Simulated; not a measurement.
# A two-dimensional sheet of ZnO of the antiPbO type: thickness against lattice constant, part 3 of 4

A grid of calculations on a two-dimensional sheet of ZnO of the antiPbO type (4 atoms in the cell), to see where the energy is lowest and how it rises around there.

DFT PBE+D3(BJ), scalar-relativistic, plane waves, PAW.

**8. The run at (3.991 Å, 1.186 Å)**

File input.yaml:

```yaml
crystal:
  lattice:
    - [3.991, 0.0, 0.0]
    - [0.0, 3.991, 0.0]
    - [0.0, 0.0, 30.0]
  atoms:
    - { symbol: Zn, position: [0.0, 0.0, 0.5] }
    - { symbol: Zn, position: [0.5, 0.5, 0.5] }
    - { symbol: O, position: [0.0, 0.5, 0.5197666667] }
    - { symbol: O, position: [0.5, 0.0, 0.4802333333] }
  periodic: [true, true, false]
basis:
  ecutwfc: 420
kpoints:
  mp_grid: { grid: [8, 8, 1] }
hamiltonian:
  xc: pbe
  pseudopotentials: { kind: paw, paw: { folder: soft_1 } }
  dispersion: d3bj
scf:
  occupations: { method: gaussian, width: 0.02 }
output:
  forces: true
  stress: true
  eigenvalues: true
  write_density: true
  write_potential: true
  elf: true
  volumetric_format: npy
```

Launch:

```sh
dft run input.yaml --threads 1 --pin off --max-ram 3072MiB --backend cpu --events-out ev --progress --plain --runs-dir out
```

Standard output:

```text
[... 35 lines left out ...]
SCF 1 converged in 10 iterations: F = -7772.550347 eV  dr2 = 2.04e-8
WARN: The output density's exchange-correlation potential varies sharply where the density is thin. Do not read a vacuum level from v_tot or v_xc, or from such a field of the output density. On a cell that repeats whose density bears no net charge and no dipole along the vacuum's axis use v_es (v_loc + v_h of the components); under efield.dipole_correction with no amplitude use v_es + v_field, which holds any external_charges[].barrier, or the levels of the report's work_function block, which leave it out; under a non-zero efield.amplitude the vacuum is tilted and has no level; on a cell that repeats and bears such a dipole with no correction it is tilted too, and efield.dipole_correction with no amplitude gives each side of its ramp a level where efield: is served; in a cell that repeats whose density bears a net charge (total_charge, or a fill off its count) it is curved and has none; of a slab under crystal.periodic whose density bears no net charge use v_es, which has a level on each side, short of where the two are joined; of another it falls or rises all the way out and has none; of a slab beside external_charges read slab_vacuum_level instead, which it has where they leave it neutral. The grid or the basis barely resolves most such structure, and the values can differ between equally converged runs; as a rule a tighter scf.convergence.dr2_threshold does not remove it. Where the density itself ripples (under the LDA too) a higher basis.ecutwfc lessens it. The files hold the spikes' plane waves up to the density's cutoff. Files: v_tot_of_output_density and the like, and their columns of v_z.tsv (output.write_potential); v_xc_of_output_density and the like, and their columns of v_comp_z.tsv (output.write_potential_components). Measured: with its Gaussian average of σ = 0.25 Å subtracted twice, the exchange-correlation potential is over 0.1 eV at 16 of the grid points where the equally averaged density (valence and model cores) is under 1e-3 e/Å³, and 0.113 eV at the most among them, at an averaged density of 2.7e-7 e/Å³. The input density's (outcome.potential() and, of a run that writes arrays, v_tot and v_xc) is over 0.1 eV, so measured, at 32 points of its own thin density, 0.139 eV at the most. See output.write_potential in the manual, Limitations
SCF converged after 10 iterations
Free energy (F): -7772.550347 eV
Harris-Foulkes:  -7772.550347 eV  (|F-HF|=1.73e-8)
Internal energy: -7772.550347 eV  (E = F + TS)
E sigma→0 (E₀):  -7772.550347 eV
Fermi energy:    -5.280999 eV
--- Per-component energies (eV) ---
  E_band       = -407.815401
  E_kinetic    = 621.965734
  E_local      = -54871.770335  (includes V_loc(G=0)·N_el)
  E_nonlocal   = 1754.510170
  E_hartree    = 26649.586035
  E_xc         = -295.813001
  E_vxc        = -279.020433  (∫ρ·V_xc dr)
  E_paw        = -4124.589071  (= ΣΔE_a)
  E_vpaw       = -932.674901  (= ΣTr[D̂ρ^β])
  E_aug_tail   = 0.000903  (compensation charges beyond the density's cutoff)
  E_ewald      = 22493.933577
  E_disp       = -0.374359  (pairwise vdW)
  E_smearing   = -0.000000  (= −TS)
  E_closure    = -0.000000  (closes the sum)
  Σ components = -7772.550347   (vs F -7772.550347, Δ=0.00e0)
--- Forces (eV/Å), atoms counted from 1 ---
  atom   1  Zn     0.00000000     0.00000000     0.00000000
  atom   2  Zn     0.00000000     0.00000000     0.00000000
  atom   3  O      0.00000000     0.00000000    -0.58581892
  atom   4  O      0.00000000     0.00000000     0.58581892
  max |Σ_I F_I| component: 0.00e0 eV/Å
--- 2D stress c σ (N/m, compression-positive) ---
       -4.382637       0.000000       0.000000
        0.000000      -4.382637       0.000000
        0.000000       0.000000       0.000000
  P = ½ c Tr σ = -4.3826 N/m
--- Band table (eV; the first three rows and the last of 15) ---
  k-point 0: bands = ["-23.1233", "-22.3139", "-11.4133", "-11.4133", "-11.3349", "-11.2378", "-11.0662", "-11.0662", "-10.8271", "-10.8227", "-10.5674", "-10.3072", "-9.2259", "-9.2259", "-7.5328", "-7.1841", "-7.0544", "-7.0544", "-4.3635", "-1.3142 (-1.3142°)", "-1.2075", "-0.1104"]
  k-point 1: bands = ["-23.0785", "-22.3270", "-11.4949", "-11.4572", "-11.2666", "-11.2318", "-11.1625", "-11.1003", "-10.8468", "-10.6607", "-10.6320", "-10.4162", "-9.4431", "-9.0411", "-7.8069", "-7.0944", "-7.0145", "-6.9491", "-4.0124", "-1.1936 (-1.1936°)", "-1.0074", "0.0319"]
  k-point 2: bands = ["-22.9551", "-22.3730", "-11.6123", "-11.4924", "-11.4243", "-11.1949", "-11.1564", "-11.0520", "-10.9249", "-10.8025", "-10.6164", "-10.6055", "-9.6120", "-8.6416", "-8.2607", "-7.2213", "-6.8135", "-6.7651", "-3.1928", "-1.1125 (-1.1125°)", "-0.3764", "0.4301"]
  k-point 14: bands = ["-22.4723", "-22.4723", "-12.3735", "-12.3735", "-11.5810", "-11.5810", "-11.1484", "-11.1484", "-10.7903", "-10.7903", "-10.7622", "-10.7622", "-9.4340", "-9.4340", "-7.2266", "-7.2266", "-6.5281", "-6.5281", "0.5996", "0.5996", "1.0737", "1.0737"]
  ° read free of the cell's end (the report's vacuum.weakly_bound_levels)
```

Run time: 11 s. Hardware: 1 thread of Intel Xeon 6975P-C (Granite Rapids), shared host; peak memory 0.63 GiB.

This gives gap on the mesh 1.84 eV; ionisation potential 6.20 eV; electron affinity 4.36 eV.

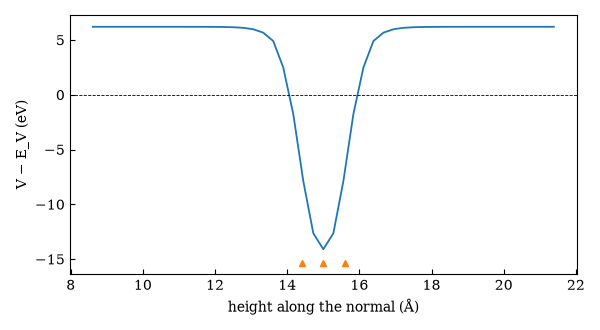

Plane-averaged electrostatic potential energy of an electron across the slab, counted from the valence-band top; triangles mark the atomic planes. The flat parts are the vacuum levels.

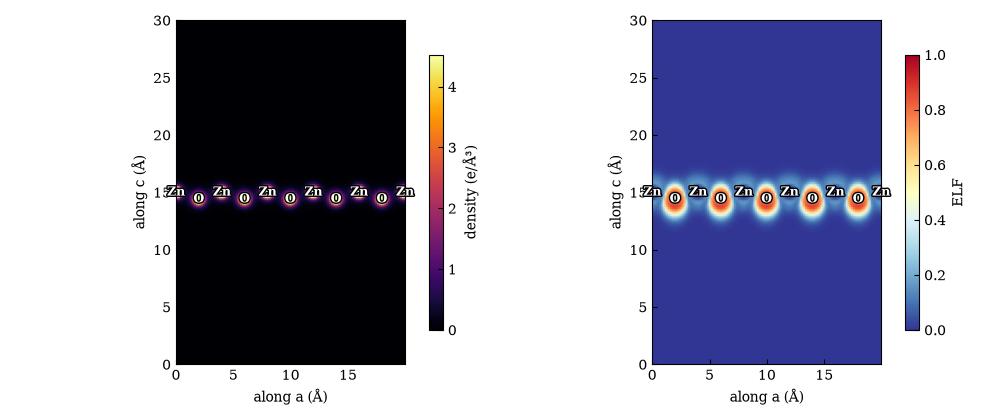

Density (left) and ELF (right) in a lattice plane of the grid's cell (edges 3.99 and 30.00 Å, at 0.000 of the third edge), which holds Zn and O. Only atoms in the plane are labelled; the density scale stops at 4.52 e/Å³. Both are smooth fields of the valence electrons: close to the nuclei they are not physical.

The highest ELF values outside the cores: 0.87 beside O, off the lines to its neighbours, 0.6 Å from O; 0.81 in the shell around O, 0.6 Å from O.

**9. Grid point (4.198 Å, 1.186 Å)**

Edit input.yaml of step 8 so:

```diff
@@ -2,4 +2,4 @@
   lattice:
-    - [3.991, 0.0, 0.0]
-    - [0.0, 3.991, 0.0]
+    - [4.198, 0.0, 0.0]
+    - [0.0, 4.198, 0.0]
     - [0.0, 0.0, 30.0]
@@ -25,5 +25 @@
   eigenvalues: true
-  write_density: true
-  write_potential: true
-  elf: true
-  volumetric_format: npy
```

Launch:

```sh
dft run input.yaml --threads 1 --pin off --max-ram 3072MiB --backend cpu --events-out ev --progress --plain --runs-dir out
```

Standard output:

```text
Warning: RAYON_NUM_THREADS=1 ignored (pool sized by the plan → 1); use --threads N
Engine: dft, x86_64-unknown-linux-gnu
Pseudopotentials: kind: paw
Pseudopotential: Zn, paw, valence charge 12, recommended cutoff 420 eV (normal), <dir>
Pseudopotential: O, paw, valence charge 6, recommended cutoff 420 eV (normal), <dir>
Functional definition: PBE
  parameter kappa = 0.804
  parameter beta = 0.06672455060314922
  exchange = pbe_x(kappa = kappa, mu = beta*pi^2/3)
  correlation = pbe_c(beta = beta)
Crystal: 4 atoms, lattice volume = 528.696 Å³
Basis set: ecut = 420 eV, 10217 PW (Γ), exchange–correlation on 60×60×432 points (8 copies of the dense FFT grid, shifted against one another)
Bands: 22, of which v1, the nominal top of the filled ones, is band 18 counted from 1 (17 counted from 0)
Symmetry: 16 space group operations
Space group: P4/nmm (ITA 129), of the structure as read, at distance tolerance 8.1e-5 Å
k-points: 15 of 64
Non-local potential: Zn, projectors of the file, l = 0: 2, l = 1: 2, l = 2: 3, l = 3: 1
Non-local potential: O, projectors of the file, l = 0: 2, l = 1: 2, l = 2: 1
PAW form: soft (Blöchl's): semilocal exchange-correlation on the pseudo side does not see the compensation charge
PAW one-centre angular grid: Zn, 590 points (default); XC on 64 Gauss nodes
PAW one-centre angular grid: O, 110 points (default); XC on 64 Gauss nodes
Initial density: superposition of atomic densities (neutral atoms: chi_scale 0, normalization atom)
Initial wavefunctions: pseudopotential atomic-orbital guess
Functional: x = pbe(κ = 0.804, μ = 0.2195149727645171), c = pbe(β = 0.06672455060314922)
SCF iter   1: F=—  HF=-7775.903520 eV  |F-HF|=—  |Δ(HF+E_count)|=         —  Δρ=4.88e-2  dr2=1.59e1  ethr=3.10e-3  ⟨swp⟩=12.5  Hψ=2344  notcnv=0
preconditioner: auto → Resta (q_TF=auto, 1.743 Å⁻¹)  ε∞=1.9  [insulator: Δε(μ)=2.708 eV  Ē_g=10.422 eV  σ=0.020 eV  W_gap=1.00  n_scr=52 (ndim 8)  ℏωp=9.7 eV  f_vac=0.841  D(μ)=0.00/eV (n_scr^D=0)  ε∞_Penn≈1.9  vacuum switching on, ρ_ref=7.9e-3 e/Å³]
SCF iter   2: F=—  HF=-7773.281221 eV  |F-HF|=—  |Δ(HF+E_count)|=    2.62e0  Δρ=4.32e-2  dr2=6.35e0  ethr=3.10e-3  ⟨swp⟩=4.8  Hψ=1068  notcnv=0
SCF iter   3: F=—  HF=-7771.931703 eV  |F-HF|=—  |Δ(HF+E_count)|=    1.35e0  Δρ=8.34e-3  dr2=3.17e-1  ethr=3.10e-3  ⟨swp⟩=3.7  Hψ=893  notcnv=0
SCF iter   4: F=—  HF=-7771.880441 eV  |F-HF|=—  |Δ(HF+E_count)|=   5.13e-2  Δρ=5.49e-3  dr2=9.66e-2  ethr=8.81e-4  ⟨swp⟩=3.5  Hψ=989  notcnv=0
SCF iter   5: F=—  HF=-7771.845256 eV  |F-HF|=—  |Δ(HF+E_count)|=   3.52e-2  Δρ=1.52e-3  dr2=1.47e-2  ethr=2.68e-4  ⟨swp⟩=2.2  Hψ=771  notcnv=0
SCF iter   6: F=—  HF=-7771.841822 eV  |F-HF|=—  |Δ(HF+E_count)|=   3.43e-3  Δρ=6.09e-4  dr2=2.97e-3  ethr=4.09e-5  ⟨swp⟩=4.1  Hψ=754  notcnv=0
SCF iter   7: F=—  HF=-7771.841251 eV  |F-HF|=—  |Δ(HF+E_count)|=   5.71e-4  Δρ=1.96e-4  dr2=3.31e-4  ethr=8.26e-6  ⟨swp⟩=2.5  Hψ=574  notcnv=0
SCF iter   8: F=—  HF=-7771.841189 eV  |F-HF|=—  |Δ(HF+E_count)|=   6.21e-5  Δρ=2.74e-5  dr2=6.10e-6  ethr=9.19e-7  ⟨swp⟩=2.1  Hψ=567  notcnv=0
SCF iter   9: F=—  HF=-7771.841133 eV  |F-HF|=—  |Δ(HF+E_count)|=   5.64e-5  Δρ=5.67e-6  dr2=2.42e-7  ethr=1.69e-8  ⟨swp⟩=2.6  Hψ=671  notcnv=0
SCF iter  10: F=-7771.841133 eV  HF=-7771.841133 eV  |F-HF|=5.77e-9  |Δ(HF+E_count)|=   1.34e-8  Δρ=9.03e-7  dr2=2.70e-9  ethr=2.78e-10  ⟨swp⟩=9.8  Hψ=2159  notcnv=0
SCF 1 converged in 10 iterations: F = -7771.841133 eV  dr2 = 2.70e-9
SCF converged after 10 iterations
Free energy (F): -7771.841133 eV
Harris-Foulkes:  -7771.841133 eV  (|F-HF|=5.77e-9)
Internal energy: -7771.841133 eV  (E = F + TS)
E sigma→0 (E₀):  -7771.841133 eV
Fermi energy:    -5.538577 eV
--- Per-component energies (eV) ---
  E_band       = -406.278814
  E_kinetic    = 615.331557
  E_local      = -50119.854299  (includes V_loc(G=0)·N_el)
  E_nonlocal   = 1753.789007
  E_hartree    = 24275.914179
  E_xc         = -293.545673
  E_vxc        = -275.889070  (∫ρ·V_xc dr)
  E_paw        = -4123.653069  (= ΣΔE_a)
  E_vpaw       = -931.482456  (= ΣTr[D̂ρ^β])
  E_aug_tail   = 0.000937  (compensation charges beyond the density's cutoff)
  E_ewald      = 20120.513239
  E_disp       = -0.337011  (pairwise vdW)
  E_smearing   = -0.000000  (= −TS)
  E_closure    = -0.000000  (closes the sum)
  Σ components = -7771.841133   (vs F -7771.841133, Δ=0.00e0)
--- Forces (eV/Å), atoms counted from 1 ---
  atom   1  Zn     0.00000000     0.00000000     0.00000000
  atom   2  Zn    -0.00000000     0.00000000    -0.00000000
  atom   3  O     -0.00000000     0.00000000    -1.03411522
  atom   4  O      0.00000000     0.00000000     1.03411522
  max |Σ_I F_I| component: 0.00e0 eV/Å
--- 2D stress c σ (N/m, compression-positive) ---
       -8.505300       0.000000       0.000000
        0.000000      -8.505300       0.000000
        0.000000       0.000000       0.000000
  P = ½ c Tr σ = -8.5053 N/m
--- Band table (eV; the first three rows and the last of 15) ---
  k-point 0: bands = ["-22.5399", "-21.9317", "-11.4018", "-11.4018", "-11.3585", "-11.3075", "-11.1413", "-11.1413", "-11.0548", "-10.8927", "-10.8031", "-10.6173", "-8.9110", "-8.9110", "-7.4762", "-7.1264", "-7.0469", "-7.0469", "-4.7959", "-2.2872", "-1.3520", "-0.1506"]
  k-point 1: bands = ["-22.5068", "-21.9429", "-11.4530", "-11.4260", "-11.3145", "-11.2555", "-11.2265", "-11.1586", "-11.0644", "-10.8488", "-10.8453", "-10.6810", "-9.0640", "-8.7889", "-7.8165", "-7.0884", "-6.9970", "-6.8668", "-4.4766", "-2.0526", "-1.2846", "-0.0246"]
  k-point 2: bands = ["-22.4158", "-21.9803", "-11.5168", "-11.4381", "-11.3471", "-11.2415", "-11.2096", "-11.1803", "-11.1068", "-10.9704", "-10.8587", "-10.8172", "-9.2408", "-8.4868", "-8.2982", "-7.2168", "-6.7869", "-6.7033", "-3.7225", "-1.6988", "-0.9399", "0.3198"]
  k-point 14: bands = ["-22.0683", "-22.0683", "-11.9807", "-11.9807", "-11.4871", "-11.4871", "-11.2458", "-11.2458", "-10.9932", "-10.9932", "-10.9913", "-10.9913", "-9.5068", "-9.5068", "-7.0085", "-7.0085", "-6.5670", "-6.5670", "0.0531", "0.0531", "0.1331", "0.1331"]
```

Run time: 9.2 s. Hardware: 1 thread of Intel Xeon 6975P-C (Granite Rapids), shared host; peak memory 0.66 GiB.

This gives gap on the mesh 1.49 eV; ionisation potential 6.28 eV; electron affinity 4.80 eV.

**10. Point (3.783 Å, 1.075 Å)**

Edit input.yaml of step 9 so:

```diff
@@ -2,4 +2,4 @@
   lattice:
-    - [4.198, 0.0, 0.0]
-    - [0.0, 4.198, 0.0]
+    - [3.783, 0.0, 0.0]
+    - [0.0, 3.783, 0.0]
     - [0.0, 0.0, 30.0]
@@ -8,4 +8,4 @@
     - { symbol: Zn, position: [0.5, 0.5, 0.5] }
-    - { symbol: O, position: [0.0, 0.5, 0.5197666667] }
-    - { symbol: O, position: [0.5, 0.0, 0.4802333333] }
+    - { symbol: O, position: [0.0, 0.5, 0.5179166667] }
+    - { symbol: O, position: [0.5, 0.0, 0.4820833333] }
   periodic: [true, true, false]
```

Launch:

```sh
dft run input.yaml --threads 1 --pin off --max-ram 3072MiB --backend cpu --events-out ev --progress --plain --runs-dir out
```

Standard output:

```text
Warning: RAYON_NUM_THREADS=1 ignored (pool sized by the plan → 1); use --threads N
Engine: dft, x86_64-unknown-linux-gnu
Pseudopotentials: kind: paw
Pseudopotential: Zn, paw, valence charge 12, recommended cutoff 420 eV (normal), <dir>
Pseudopotential: O, paw, valence charge 6, recommended cutoff 420 eV (normal), <dir>
Functional definition: PBE
  parameter kappa = 0.804
  parameter beta = 0.06672455060314922
  exchange = pbe_x(kappa = kappa, mu = beta*pi^2/3)
  correlation = pbe_c(beta = beta)
Crystal: 4 atoms, lattice volume = 429.333 Å³
Basis set: ecut = 420 eV, 8317 PW (Γ), exchange–correlation on 54×54×432 points (8 copies of the dense FFT grid, shifted against one another)
Bands: 22, of which v1, the nominal top of the filled ones, is band 18 counted from 1 (17 counted from 0)
Symmetry: 16 space group operations
Space group: P4/nmm (ITA 129), of the structure as read, at distance tolerance 7.5e-5 Å
k-points: 15 of 64
Non-local potential: Zn, projectors of the file, l = 0: 2, l = 1: 2, l = 2: 3, l = 3: 1
Non-local potential: O, projectors of the file, l = 0: 2, l = 1: 2, l = 2: 1
PAW form: soft (Blöchl's): semilocal exchange-correlation on the pseudo side does not see the compensation charge
PAW one-centre angular grid: Zn, 590 points (default); XC on 64 Gauss nodes
PAW one-centre angular grid: O, 110 points (default); XC on 64 Gauss nodes
Initial density: superposition of atomic densities (neutral atoms: chi_scale 0, normalization atom)
Initial wavefunctions: pseudopotential atomic-orbital guess
Functional: x = pbe(κ = 0.804, μ = 0.2195149727645171), c = pbe(β = 0.06672455060314922)
SCF iter   1: F=—  HF=-7776.417508 eV  |F-HF|=—  |Δ(HF+E_count)|=         —  Δρ=5.34e-2  dr2=1.35e1  ethr=3.10e-3  ⟨swp⟩=12.7  Hψ=2664  notcnv=0
preconditioner: auto → Resta (q_TF=auto, 1.805 Å⁻¹)  ε∞=1.8  [insulator: Δε(μ)=3.142 eV  Ē_g=11.957 eV  σ=0.020 eV  W_gap=1.00  n_scr=44 (ndim 8)  ℏωp=10.8 eV  f_vac=0.841  D(μ)=0.00/eV (n_scr^D=0)  ε∞_Penn≈1.8  vacuum switching on, ρ_ref=1.0e-2 e/Å³]
SCF iter   2: F=—  HF=-7773.267720 eV  |F-HF|=—  |Δ(HF+E_count)|=    3.15e0  Δρ=3.46e-2  dr2=2.61e0  ethr=3.10e-3  ⟨swp⟩=5.3  Hψ=1180  notcnv=0
SCF iter   3: F=—  HF=-7772.635572 eV  |F-HF|=—  |Δ(HF+E_count)|=   6.32e-1  Δρ=7.79e-3  dr2=1.90e-1  ethr=3.10e-3  ⟨swp⟩=3.1  Hψ=864  notcnv=0
SCF iter   4: F=—  HF=-7772.614556 eV  |F-HF|=—  |Δ(HF+E_count)|=   2.10e-2  Δρ=5.83e-3  dr2=6.86e-2  ethr=5.28e-4  ⟨swp⟩=3.5  Hψ=1006  notcnv=0
SCF iter   5: F=—  HF=-7772.588564 eV  |F-HF|=—  |Δ(HF+E_count)|=   2.60e-2  Δρ=1.15e-3  dr2=4.99e-3  ethr=1.91e-4  ⟨swp⟩=3.5  Hψ=672  notcnv=0
SCF iter   6: F=—  HF=-7772.587357 eV  |F-HF|=—  |Δ(HF+E_count)|=   1.21e-3  Δρ=4.30e-4  dr2=1.15e-3  ethr=1.39e-5  ⟨swp⟩=4.0  Hψ=997  notcnv=0
SCF iter   7: F=—  HF=-7772.587113 eV  |F-HF|=—  |Δ(HF+E_count)|=   2.44e-4  Δρ=1.59e-4  dr2=1.44e-4  ethr=3.19e-6  ⟨swp⟩=2.5  Hψ=564  notcnv=0
SCF iter   8: F=—  HF=-7772.587085 eV  |F-HF|=—  |Δ(HF+E_count)|=   2.82e-5  Δρ=1.53e-5  dr2=6.65e-7  ethr=4.00e-7  ⟨swp⟩=2.9  Hψ=696  notcnv=0
SCF iter   9: F=—  HF=-7772.586998 eV  |F-HF|=—  |Δ(HF+E_count)|=   8.67e-5  Δρ=2.91e-6  dr2=4.70e-8  ethr=2.78e-10  ⟨swp⟩=13.9  Hψ=2646  notcnv=0
SCF iter  10: F=-7772.586998 eV  HF=-7772.586998 eV  |F-HF|=1.04e-10  |Δ(HF+E_count)|=   1.27e-8  Δρ=6.82e-7  dr2=1.39e-9  ethr=1.31e-10  ⟨swp⟩=3.3  Hψ=1464  notcnv=0
SCF 1 converged in 10 iterations: F = -7772.586998 eV  dr2 = 1.39e-9
SCF converged after 10 iterations
Free energy (F): -7772.586998 eV
Harris-Foulkes:  -7772.586998 eV  (|F-HF|=1.04e-10)
Internal energy: -7772.586998 eV  (E = F + TS)
E sigma→0 (E₀):  -7772.586998 eV
Fermi energy:    -4.703728 eV
--- Per-component energies (eV) ---
  E_band       = -406.332629
  E_kinetic    = 631.978499
  E_local      = -60616.992663  (includes V_loc(G=0)·N_el)
  E_nonlocal   = 1756.190165
  E_hartree    = 29520.108839
  E_xc         = -298.828624
  E_vxc        = -283.162708  (∫ρ·V_xc dr)
  E_paw        = -4126.112751  (= ΣΔE_a)
  E_vpaw       = -934.562047  (= ΣTr[D̂ρ^β])
  E_aug_tail   = 0.001051  (compensation charges beyond the density's cutoff)
  E_ewald      = 25361.488777
  E_disp       = -0.420288  (pairwise vdW)
  E_smearing   = -0.000000  (= −TS)
  E_closure    = -0.000000  (closes the sum)
  Σ components = -7772.586998   (vs F -7772.586998, Δ=0.00e0)
--- Forces (eV/Å), atoms counted from 1 ---
  atom   1  Zn     0.00000000     0.00000000     0.00000000
  atom   2  Zn     0.00000000     0.00000000     0.00000000
  atom   3  O      0.00000000     0.00000000     0.54296955
  atom   4  O      0.00000000     0.00000000    -0.54296955
  max |Σ_I F_I| component: 1.11e-16 eV/Å
--- 2D stress c σ (N/m, compression-positive) ---
        4.988369       0.000000       0.000000
        0.000000       4.988369       0.000000
        0.000000       0.000000       0.000000
  P = ½ c Tr σ = 4.9884 N/m
--- Band table (eV; the first three rows and the last of 15) ---
  k-point 0: bands = ["-23.8558", "-22.7270", "-11.3867", "-11.3867", "-11.2508", "-11.0828", "-11.0578", "-11.0578", "-10.7052", "-10.4626", "-10.1880", "-9.8117", "-9.4154", "-9.4154", "-7.3233", "-7.0881", "-6.9099", "-6.9099", "-3.6441", "-0.9519 (-0.9519°)", "-0.0445", "-0.0354"]
  k-point 1: bands = ["-23.7926", "-22.7422", "-11.5232", "-11.4656", "-11.3214", "-11.1457", "-11.1178", "-10.9752", "-10.5314", "-10.3539", "-10.2894", "-10.0255", "-9.7179", "-9.0981", "-7.5144", "-6.9451", "-6.8706", "-6.8633", "-3.2640", "-0.8772 (-0.8772°)", "0.1211", "0.2392"]
  k-point 2: bands = ["-23.6179", "-22.7996", "-11.7495", "-11.6422", "-11.5482", "-11.2644", "-10.9813", "-10.8261", "-10.7089", "-10.5396", "-10.2664", "-10.2382", "-9.7640", "-8.5919", "-7.8949", "-7.0616", "-6.7574", "-6.5528", "-2.3725", "-0.6797 (-0.6797°)", "0.5974", "0.7200"]
  k-point 14: bands = ["-22.9068", "-22.9068", "-12.9841", "-12.9841", "-11.7675", "-11.7675", "-11.0646", "-11.0646", "-10.4489", "-10.4489", "-10.3839", "-10.3839", "-9.1003", "-9.1003", "-7.2094", "-7.2094", "-6.0775", "-6.0775", "1.4066", "1.4066", "1.7517", "1.7517"]
  ° read free of the cell's end (the report's vacuum.weakly_bound_levels)
```

It took 7.8 s on 1 thread of Intel Xeon 6975P-C (Granite Rapids), shared host; peak memory 0.59 GiB.

From the log: gap on the mesh 2.12 eV; ionisation potential 5.76 eV; electron affinity 3.64 eV.

[end of part 3 of 4]
